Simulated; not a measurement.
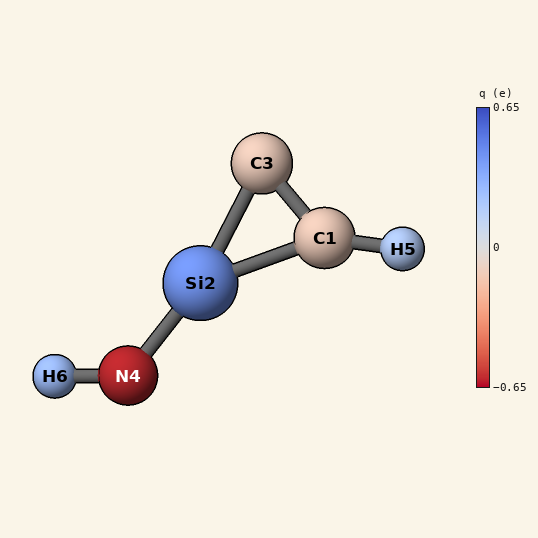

Atoms are coloured by their Mulliken charges. Charge 0, doublet. The computed structure is the end point of a PBE0-D4/def2-TZVP optimisation. No frequency run is at hand to confirm it as a minimum. Level of theory: UKS PBE0-D4/def2-TZVP.

Question: Which atom carries the highest charge (most positive or least negative)?

Answer: Si2 (0.41 e).

Question: And the lowest?

Answer: N4 (−0.60 e).

Give the Mulliken charges atom by atom.

```
atom  value (e)
  C1      −0.11
 Si2       0.41
  C3      −0.11
  N4      −0.60
  H5       0.17
  H6       0.24
```

Mulliken values depend strongly on the basis set and can even reverse the polarity of a bond.

Time and hardware: the PBE0-D4/def2-TZVP run behind this (6 atoms in its input) took 31 s on 2 threads of Arm Neoverse V1. The host was shared, so the time is rough. The program was a development build.
